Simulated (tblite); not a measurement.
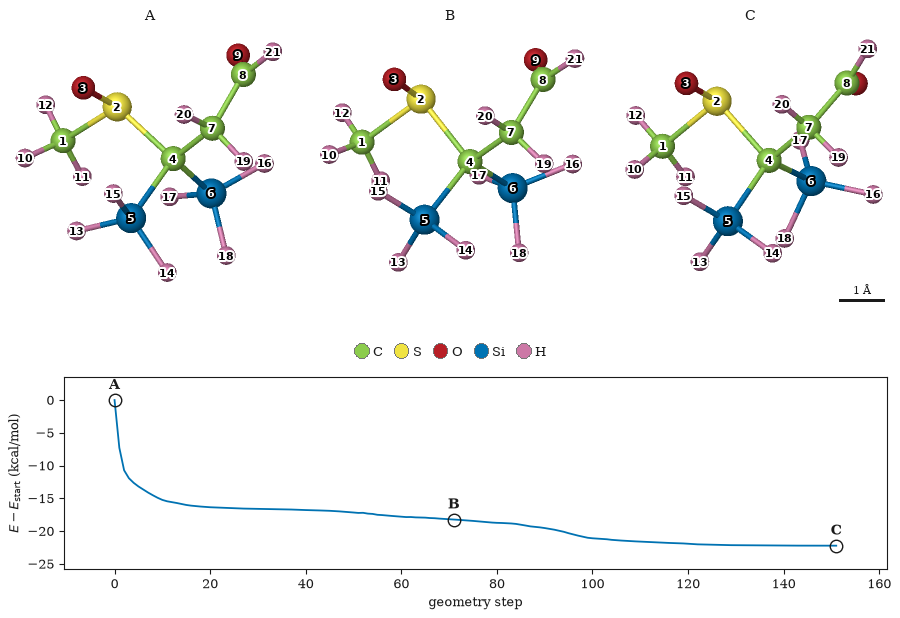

Frames of a relaxation of C₄H₁₂O₂SSi₂, marked on the history of the run. A ball-and-stick model, seen at a tilt.

Level of theory: tblite 0.8.0, GFN2-xTB geometry optimisation, gas phase. 

Q: Describe the path.

A: The largest move after the best rigid fit is that of H17, 1.45 Å. Largest moves by element: H 1.45 Å, O 0.78 Å, Si 0.32 Å, C 0.28 Å, S 0.13 Å. Among the contacts that change: Si6–O9 3.258 → 2.512 Å, C4–Si6 1.843 → 1.914 Å, S2–O3 1.536 → 1.472 Å, S2–C4 1.796 → 1.847 Å. Bond angles that change, for instance: C1–S2–C4 112.2° → 99.6°, Si5–C4–Si6 107.8° → 118.6°, H16–Si6–H17 107.0° → 117.2°. Among other motions, groups turn about C4–Si6 by about 50°, C4–Si5 by about 35°. Over 151 geometry steps the energy falls by 22.2 kcal/mol. From step 0 to 71: H15 moves most (0.96 Å), energy −18.2 kcal/mol. From step 71 to 151: H18 moves most (0.99 Å), energy −3.99 kcal/mol.

Run time: the GFN2-xTB geometry optimisation behind this (21 atoms in its input) took 3 s of wall time on one thread of Arm Neoverse N1, with a peak memory of 0.18 GiB. The host was shared with other jobs.
